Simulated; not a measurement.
# Liquid Be₁₃.₉F₅₇.₇La₀.₇Li₂₇.₈ at 873 K: density of states

Liquid Be₁₃.₉F₅₇.₇La₀.₇Li₂₇.₈ at 873 K. The cell, 281 atoms, is a snapshot of molecular dynamics with a machine-learned potential. A PBE calculation by the program (a plane-wave cutoff of 420 eV and the Γ point alone). The curves show what each element contributes.

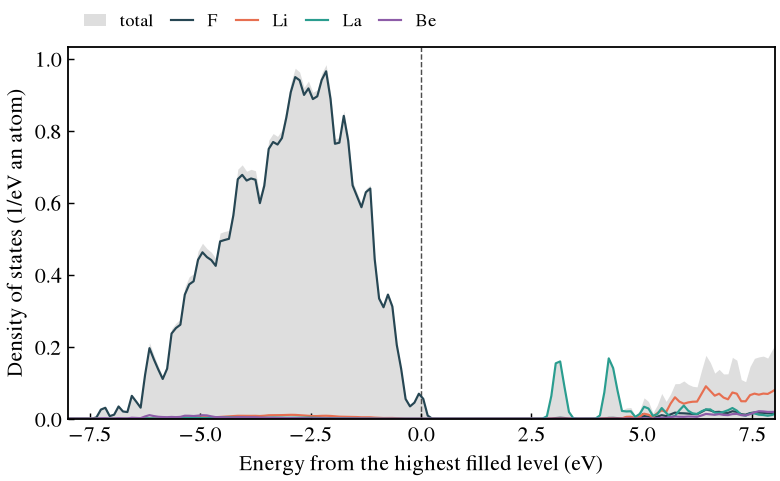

Filled and empty levels are 3.0 eV apart. Only the Γ point was run; other k-points may narrow this a little. The uppermost 1.5 eV of filled states are almost all F p. The first empty states are La 4f, which PBE puts too low; in reality La 5d states lie below them. The coloured curves come from projections on atomic orbitals, which miss part of the empty states. PBE as a rule gives too small a gap. This cell is one sample of the disorder; single levels at the edges of the gap, and with them its width, differ from sample to sample.

Measured cost: 78 s on 16 threads of Arm Neoverse V1, shared host (SCF and DOS, PBE, Li78La2Be39F162, 281 atoms, k-mesh 1×1×1, cutoff 420 eV).
